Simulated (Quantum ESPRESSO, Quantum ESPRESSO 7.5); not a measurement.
# 1T-CdCl2, 1 layer: a series in biaxial strain

Aim: how the results for 1T-CdCl2, 1 layer change with biaxial strain.

Program: Quantum ESPRESSO 7.5. Level of theory: plane-wave DFT, PBE, GBRV ultrasoft pseudopotentials. Results are calculated unless marked as measured.

### Step 1. Set-up

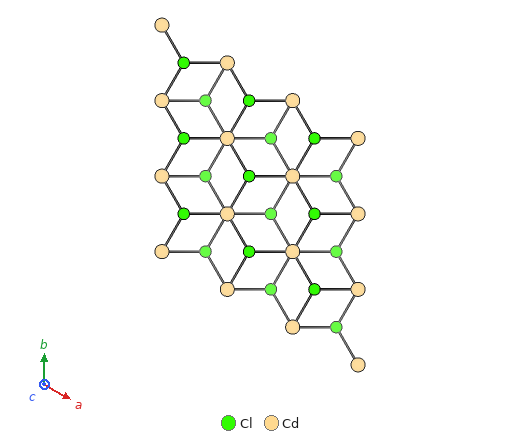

Start, viewed from above; chlorine green, cadmium orange. 3×3×1 cells are drawn. Some periodic images of atoms are drawn too.

The cell holds 3 atoms: 2 Cl and 1 Cd. Its edges and angles: a = 3.910 Å, b = 3.910 Å, c = 16.789 Å, α = 90.0°, β = 90.0°, γ = 120.0°. It derives from CdCl2. Vacuum lies along c.

Set-up: Cell and atoms are first relaxed; each strained cell is then held and the atoms relax in it. A periodic run with 15 Å of vacuum in the starting cell gives the vacuum levels, and bands follow along a path.

Members -2, -1, 0, 1 and 2 took the same steps and show in the table alone.

### Step 2. Variable-cell relaxation of the reference

What the set-up leaves free in this member is relaxed.

ref.relax.in reads:

```
&control
  prefix = 'ref.relax'
  outdir = './out'
  pseudo_dir = './pseudo'
  nstep = 80
  forc_conv_thr = 0.0004
  calculation = 'vc-relax'
  etot_conv_thr = 1e-06
/
&system
  ibrav = 0
  nat = 3
  ntyp = 2
  ecutwfc = 50
  ecutrho = 250
  occupations = 'smearing'
  smearing = 'fd'
  degauss = 0.004
/
&electrons
  conv_thr = 1e-09
  mixing_beta = 0.4
  electron_maxstep = 120
  mixing_mode = 'plain'
/
&ions
/
&cell
  cell_dofree = '2Dxy'
  press_conv_thr = 0.3
/
ATOMIC_SPECIES
  Cl  35.4500  cl_pbe_v1.4.uspp.F.UPF
  Cd  112.4140  cd_pbe_v1.uspp.F.UPF
CELL_PARAMETERS angstrom
  3.91000000000000 0.00000000000000 0.00000000000000
  -1.95500000000000 3.38615932879715 0.00000000000000
  0.00000000000000 0.00000000000000 16.78885438199983
ATOMIC_POSITIONS crystal
  Cl  0.666666666700 0.333333333300 0.446724941997
  Cd  0.000000000000 0.000000000000 0.500000000000
  Cl  0.333333333300 0.666666666700 0.553275058003
K_POINTS automatic
  12 12 1 0 0 0
```

Command:

```
> OMP_NUM_THREADS=1 mpirun -n 4 pw.x -nk 4 -in ref.relax.in > ref.relax.out
```

The log of the run:

```text
Program PWSCF v.7.5 starts
[citation notice left out]

     Parallel version (MPI & OpenMP), running on       4 processor cores
     Number of MPI processes:                 4
     Threads/MPI process:                     1

     MPI processes distributed on     1 nodes
[...]
Current dimensions of program PWSCF are:
     Max number of different atomic species (ntypx) = 10
     Max number of k-points (npk) =  40000
     Max angular momentum in pseudopotentials (lmaxx) =  4
     Message from routine setup:
     using ibrav=0 with symmetry is DISCOURAGED, use correct ibrav instead

     K-points division:     npool     =       4
     Subspace diagonalization in iterative solution of the eigenvalue problem:
     a serial algorithm will be used

     G-vector sticks info
     --------------------
     sticks:   dense  smooth     PW     G-vecs:    dense   smooth      PW
     Sum         955     745    211               100161    71663   11207

     Using Slab Decomposition

     bravais-lattice index     =            0
     lattice parameter (alat)  =       7.3888  a.u.
     unit-cell volume          =    1500.0364 (a.u.)^3
     number of atoms/cell      =            3
     number of atomic types    =            2
     number of electrons       =        26.00
     number of Kohn-Sham states=           17
     kinetic-energy cutoff     =      50.0000  Ry
     charge density cutoff     =     250.0000  Ry
     scf convergence threshold =      1.0E-09
     mixing beta               =       0.4000
     number of iterations used =            8  plain     mixing
     energy convergence thresh.=      1.0E-06
     force convergence thresh. =      4.0E-04
     press convergence thresh. =      3.0E-01
     Exchange-correlation= SLA  PW   PBE  PBE
                           (   1   4   3   4   0   0   0)
     nstep                     =           80

     celldm(1)=   7.388829  celldm(2)=   0.000000  celldm(3)=   0.000000
     celldm(4)=   0.000000  celldm(5)=   0.000000  celldm(6)=   0.000000

     crystal axes: (cart. coord. in units of alat)
               a(1) = (   1.000000   0.000000   0.000000 )
               a(2) = (  -0.500000   0.866025   0.000000 )
               a(3) = (   0.000000   0.000000   4.293825 )

     reciprocal axes: (cart. coord. in units 2 pi/alat)
               b(1) = (  1.000000  0.577350 -0.000000 )
               b(2) = (  0.000000  1.154701  0.000000 )
               b(3) = (  0.000000 -0.000000  0.232893 )

     PseudoPot. # 1 for Cl read from file:
     ./pseudo/cl_pbe_v1.4.uspp.F.UPF
     Pseudo is Ultrasoft + core correction, Zval =  7.0
     Generated by new atomic code, or converted to UPF format
     Using radial grid of  909 points,  6 beta functions with:
                l(1) =   0
                l(2) =   0
                l(3) =   1
                l(4) =   1
                l(5) =   2
                l(6) =   2
     Q(r) pseudized with  8 coefficients,  rinner =    1.300   1.300   1.300
                                                       1.300   1.300

     PseudoPot. # 2 for Cd read from file:
     ./pseudo/cd_pbe_v1.uspp.F.UPF
     Pseudo is Ultrasoft + core correction, Zval = 12.0
     Generated by new atomic code, or converted to UPF format
     Using radial grid of  889 points,  6 beta functions with:
                l(1) =   0
                l(2) =   0
                l(3) =   1
                l(4) =   1
                l(5) =   2
                l(6) =   2
     Q(r) pseudized with  6 coefficients,  rinner =    1.000   1.000   1.000
                                                       1.000   1.000

     atomic species   valence    mass     pseudopotential
     Cl                7.00    35.45000     Cl( 1.00)
     Cd               12.00   112.41400     Cd( 1.00)

     12 Sym. Ops., with inversion, found

   Cartesian axes

     site n.     atom                  positions (alat units)
         1        Cl     tau(   1) = (   0.5000000   0.2886751   1.9181586  )
         2        Cd     tau(   2) = (   0.0000000   0.0000000   2.1469123  )
         3        Cl     tau(   3) = (  -0.0000000   0.5773503   2.3756661  )

     number of k points=    19  Fermi-Dirac smearing, width (Ry)=  0.0040
                       cart. coord. in units 2pi/alat
        k(    1) = (   0.0000000   0.0000000   0.0000000), wk =   0.0138889
        k(    2) = (   0.0000000   0.0962250   0.0000000), wk =   0.0833333
        k(    3) = (   0.0000000   0.1924501   0.0000000), wk =   0.0833333
        k(    4) = (   0.0000000   0.2886751   0.0000000), wk =   0.0833333
        k(    5) = (   0.0000000   0.3849002   0.0000000), wk =   0.0833333
        k(    6) = (   0.0000000   0.4811252   0.0000000), wk =   0.0833333
        k(    7) = (   0.0000000  -0.5773503   0.0000000), wk =   0.0416667
        k(    8) = (   0.0833333   0.1443376   0.0000000), wk =   0.0833333
        k(    9) = (   0.0833333   0.2405626   0.0000000), wk =   0.1666667
        k(   10) = (   0.0833333   0.3367877   0.0000000), wk =   0.1666667
[...]
k(   19) = (   0.3333333   0.5773503   0.0000000), wk =   0.0277778

     Dense  grid:   100161 G-vectors     FFT dimensions: (  40,  40, 160)

     Smooth grid:    71663 G-vectors     FFT dimensions: (  36,  36, 144)

     Estimated max dynamical RAM per process >     165.83 MB

     Estimated total dynamical RAM >     589.97 MB

     Initial potential from superposition of free atoms

     starting charge      25.4999, renormalised to      26.0000

     negative rho (up, down):  5.259E-02 0.000E+00
     Starting wfcs are   17 randomized atomic wfcs

     total cpu time spent up to now is        1.6 secs

     per-process dynamical memory:    79.1 Mb

     Self-consistent Calculation

     iteration #  1     ecut=    50.00 Ry     beta= 0.40
     Davidson diagonalization with overlap
     ethr =  1.00E-02,  avg # of iterations =  7.8

     Threshold (ethr) on eigenvalues was too large:
     Diagonalizing with lowered threshold

     Davidson diagonalization with overlap
     ethr =  2.35E-04,  avg # of iterations =  4.9

     negative rho (up, down):  5.245E-02 0.000E+00

     total cpu time spent up to now is        5.5 secs

     total energy              =    -181.39049885 Ry
     estimated scf accuracy    <       0.06013251 Ry

     iteration #  2     ecut=    50.00 Ry     beta= 0.40
[...]
negative rho (up, down):  5.223E-02 0.000E+00

[...]
total energy              =    -181.39924287 Ry
     estimated scf accuracy    <       0.00597863 Ry

[...]
Davidson diagonalization with overlap
     ethr =  1.00E-06,  avg # of iterations = 12.2

     negative rho (up, down):  5.190E-02 0.000E+00

     total cpu time spent up to now is       49.9 secs

     total energy              =    -181.50567858 Ry
     estimated scf accuracy    <       0.00082646 Ry

[...]
iteration #  7     ecut=    50.00 Ry     beta= 0.40
[...]
negative rho (up, down):  5.139E-02 0.000E+00

[...]
End of self-consistent calculation

[...]
the Fermi energy is    -1.8391 ev

!    total energy              =    -181.50581127 Ry
     estimated scf accuracy    <          6.6E-10 Ry
     smearing contrib. (-TS)   =      -0.00000000 Ry
     internal energy E=F+TS    =    -181.50581127 Ry

     The total energy is F=E-TS. E is the sum of the following terms:
     one-electron contribution =    -615.87407567 Ry
     hartree contribution      =     317.64094991 Ry
     xc contribution           =     -58.45059191 Ry
     ewald contribution        =     175.17790639 Ry

     convergence has been achieved in   7 iterations

     negative rho (up, down):  5.139E-02 0.000E+00

     Forces acting on atoms (cartesian axes, Ry/au):

     atom    1 type  1   force =    -0.00000000   -0.00000000   -0.07276479
     atom    2 type  2   force =     0.00000000    0.00000000    0.00000000
     atom    3 type  1   force =     0.00000000    0.00000000    0.07276479

     Total force =     0.102905     Total SCF correction =     0.000005

     Computing stress (Cartesian axis) and pressure

     negative rho (up, down):  5.139E-02 0.000E+00
          total   stress  (Ry/bohr**3)                   (kbar)     P=       26.78
   0.00018267   0.00000000   0.00000000           26.87        0.00        0.00
   0.00000000   0.00018267   0.00000000            0.00       26.87        0.00
  -0.00000000  -0.00000000   0.00018080           -0.00       -0.00       26.60

     Energy error            =      4.3E-02 Ry
     Gradient error          =      7.3E-02 Ry/Bohr
     Cell gradient error     =      2.7E+01 kbar

     number of scf cycles    =   3
     number of bfgs steps    =   2

     enthalpy           old  =    -181.4626060652 Ry
     enthalpy           new  =    -181.5058112694 Ry

     CASE: enthalpy          _new < enthalpy          _old

     new trust radius        =       0.2591699366 bohr
     new conv_thr            =       0.0000000010 Ry

     new unit-cell volume =   1644.26375 a.u.^3 (   243.65475 Ang^3 )
     density =      1.24931 g/cm^3

CELL_PARAMETERS (angstrom)
   4.093658340   0.000000000   0.000000000
  -2.046829170   3.545212116   0.000000000
   0.000000000   0.000000000  16.788854382

ATOMIC_POSITIONS (crystal)
Cl               0.6666666667        0.3333333333        0.4281592126
Cd               0.0000000000        0.0000000000        0.5000000000
Cl               0.3333333333        0.6666666667        0.5718407874

[...]
NEW-OLD atomic charge density approx. for the potential
     New effective cutoffs (rho, wfc):  248.30   49.82

     Check: negative core charge=   -0.000001

     negative rho (up, down):  5.268E-02 0.000E+00

     total cpu time spent up to now is       63.4 secs

     per-process dynamical memory:    85.3 Mb

[...]
!    total energy              =    -181.53642394 Ry
[...]
Total force =     0.039225     Total SCF correction =     0.000069
[...]
number of bfgs steps    =   3
[...]
new trust radius        =       0.1269428906 bohr
[...]
!    total energy              =    -181.54092176 Ry
[...]
Total force =     0.015451     Total SCF correction =     0.000023
[...]
number of bfgs steps    =   4
[...]
new trust radius        =       0.0512065163 bohr
[...]
!    total energy              =    -181.54162744 Ry
[...]
Total force =     0.007730     Total SCF correction =     0.000023
[...]
number of bfgs steps    =   5
[...]
new trust radius        =       0.0444901172 bohr
[...]
!    total energy              =    -181.54226832 Ry
[...]
Total force =     0.002454     Total SCF correction =     0.000009
[...]
number of bfgs steps    =   6
[...]
new trust radius        =       0.0489391289 bohr
[...]
!    total energy              =    -181.54319608 Ry
[...]
Total force =     0.001999     Total SCF correction =     0.000004
[...]
number of bfgs steps    =   7
[...]
new trust radius        =       0.0734086933 bohr
[...]
!    total energy              =    -181.54474945 Ry
[...]
Total force =     0.006661     Total SCF correction =     0.000005
[...]
number of bfgs steps    =   8
[...]
new trust radius        =       0.1101130400 bohr
[...]
!    total energy              =    -181.54653644 Ry
[...]
Total force =     0.009790     Total SCF correction =     0.000007
[...]
number of bfgs steps    =   9
[...]
new trust radius        =       0.1651695600 bohr
[...]
!    total energy              =    -181.54820331 Ry
[...]
Total force =     0.009251     Total SCF correction =     0.000006
[...]
number of bfgs steps    =  10
[...]
new trust radius        =       0.0670297643 bohr
[...]
Self-consistent Calculation

     iteration #  1     ecut=    50.00 Ry     beta= 0.40
     Davidson diagonalization with overlap
     ethr =  1.00E-06,  avg # of iterations =  5.9

     negative rho (up, down):  5.189E-02 0.000E+00

     total cpu time spent up to now is      214.7 secs

     total energy              =    -181.54862258 Ry
     estimated scf accuracy    <       0.00003807 Ry

[...]
iteration #  7     ecut=    50.00 Ry     beta= 0.40
[...]
negative rho (up, down):  5.189E-02 0.000E+00

[...]
End of self-consistent calculation

          k = 0.0000 0.0000 0.0000 (  8945 PWs)   bands (ev):

   -17.7009 -17.2164 -10.6412 -10.6412 -10.4705 -10.2736 -10.2736  -6.8227
    -4.9092  -4.8270  -4.8270  -4.3179  -4.3179  -0.4753   1.9144   3.2448
     3.5032

          k =-0.0000 0.0967 0.0000 (  9009 PWs)   bands (ev):

   -17.6748 -17.2140 -10.6286 -10.6233 -10.4555 -10.2796 -10.2749  -6.8421
    -4.9874  -4.8788  -4.8782  -4.4586  -4.3258  -0.2972   2.1416   3.3023
     3.5838

          k =-0.0000 0.1934 0.0000 (  8985 PWs)   bands (ev):

   -17.6019 -17.2078 -10.5972 -10.5741 -10.4127 -10.2948 -10.2737  -6.9084
    -5.3612  -5.0205  -4.8574  -4.7399  -4.3420   0.1025   2.6497   3.4236
     3.8233

          k =-0.0000 0.2902 0.0000 (  8976 PWs)   bands (ev):

   -17.4978 -17.2007 -10.5654 -10.5147 -10.3455 -10.3097 -10.2576  -7.0315
    -5.8125  -5.2168  -5.1591  -4.6725  -4.3572   0.4401   2.8287   3.8117
     4.2084

          k =-0.0000 0.3869 0.0000 (  8956 PWs)   bands (ev):

   -17.3861 -17.1971 -10.5494 -10.4870 -10.3084 -10.2530 -10.2213  -7.1845
    -6.2573  -5.4130  -5.3641  -4.5710  -4.3684   0.5179   2.7689   4.4545
     4.6277

          k =-0.0000 0.4836 0.0000 (  8938 PWs)   bands (ev):

   -17.2924 -17.2036 -10.5471 -10.4950 -10.2946 -10.1823 -10.1608  -7.3053
    -6.5941  -5.5562  -5.4471  -4.5000  -4.3752   0.4353   2.7413   4.9004
     5.1000

[...]
k = 0.1675 0.3869 0.0000 (  8927 PWs)   bands (ev
[key lines of the parts left out:]
total energy              =    -181.54863243 Ry
the Fermi energy is    -1.7940 ev
```

The job ended after 5.1 min (4 MPI ranks of Arm Neoverse V1, shared host; peak memory 0.71 GiB).

The steps of the relaxation:

```
step  energy less that of the first step (eV)  largest force (eV/Å)  volume (Å³)
   1                                   0.0000                4.0385       222.28
   2                                  -0.8545                2.8847       228.85
   3                                  -1.4423                1.8709       235.23
   4                                  -1.8588                0.7131       243.65
   5                                  -1.9200                0.2809       246.81
   6                                  -1.9296                0.1405       247.20
   7                                  -1.9383                0.0446       246.42
   8                                  -1.9509                0.0363       244.38
   9                                  -1.9721                0.1211       239.98
  10                                  -1.9964                0.1780       233.46
  11                                  -2.0191                0.1682       223.85
  12                                  -2.0249                0.0767       220.00
  13                                  -2.0260                0.0132       220.08
  14                                  -2.0260                0.0001       220.52
  15                                  -2.0260                0.0001       220.58
  16                                  -2.0250                0.0001       220.58
```

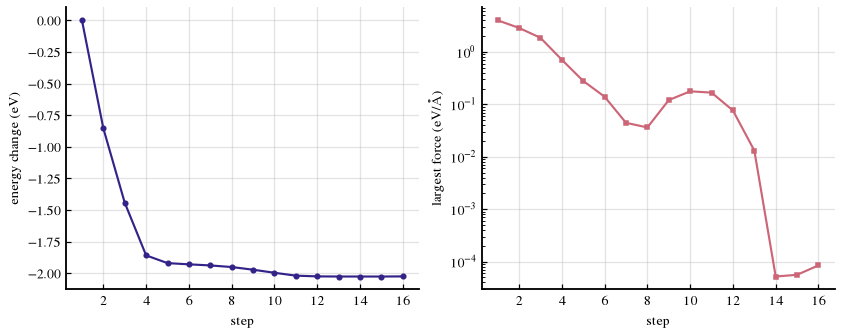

Energy and largest force along the relaxation.

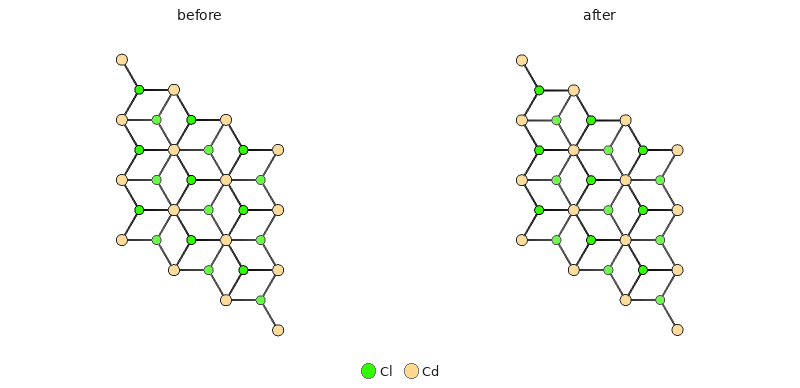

Before and after, at one scale.

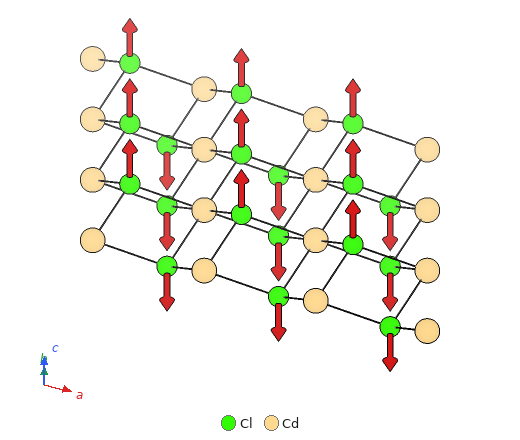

Displacements in the relaxation, exaggerated, measured against the changing cell; the longest in the cell stands for 0.55 Å. 3×3×1 cells are drawn. Some periodic images of atoms are drawn too.

```
cell as run  before  after  change
      a (Å)   3.910  3.895  -0.4 %
      b (Å)   3.910  3.895  -0.4 %
```

The atoms that moved most (Å, along periodic axes as changes of fractional coordinates times the final cell, across vacuum about the mean position):

```
atom     dx     dy      dz  length
 Cl3  0.000  0.000   0.552   0.552
 Cl1  0.000  0.000  -0.552   0.552
```

The relaxed structure:

```xyz
3
Lattice="3.8950 0.0000 0.0000 -1.9475 3.3732 0.0000 0.0000 0.0000 16.7889" Properties=species:S:1:pos:R:3
Cl    1.9475    1.1244    6.9477
Cd    0.0000    0.0000    8.3944
Cl    0.0000    2.2488    9.8411
```

 The last row is no step: it is a fresh SCF in the final cell with a new plane-wave basis, +1 meV from the row before.

Numbers from this step:

```
free energy  : -2470.0951 eV
Fermi energy : -1.689 eV
```

(Part 1 of 7 ends here.)

[Logs are printed without paths, hosts, clocks, repeated set-up lines and the standing remarks that a program may print on its own settings, such as how far it seeks lower states.]

[Hosts, paths, dates, database ids (printed as entryN), source tags and the programs' standing remarks are cut or masked in the printed files.]

[Maps of the electrostatic potential energy from the unnamed code leave out the sawtooth potential of an applied field or a dipole correction, so their vacuum need not be flat; planar profiles and work functions include it.]
